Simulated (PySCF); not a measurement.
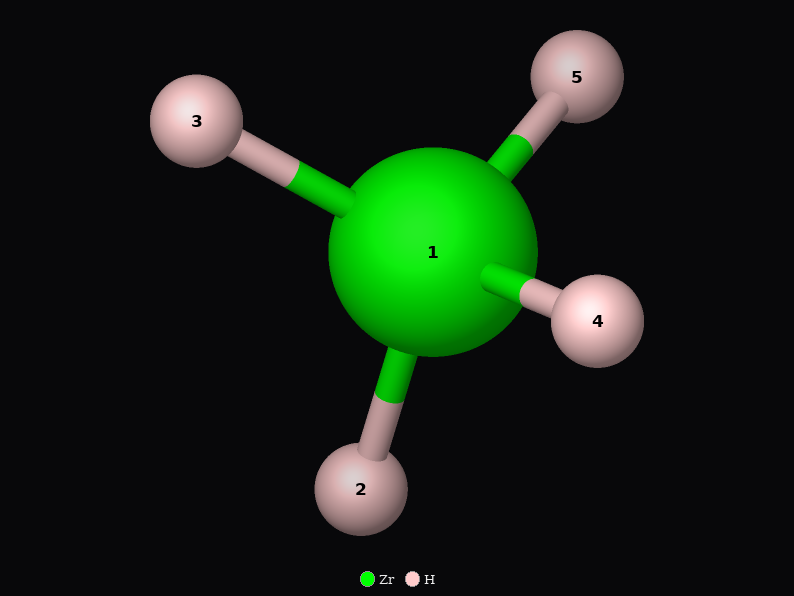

Numbered structure. Charge 0, singlet. The computed structure is the end point of a PBE0/x2c-TZVP (spin-free X2C) optimisation.

Question: What is the geometry at Zr1?

Answer: Zr1 has 4 neighbours (H2 at 1.84, H3 at 1.84, H4 at 1.84, H5 at 1.84 Å); the arrangement is tetrahedral.

The search tried a few shapes and spins; others may lie lower.

The calculation behind this (5 atoms in its input) needed 15 s of wall time on 4 threads (processor not recorded).
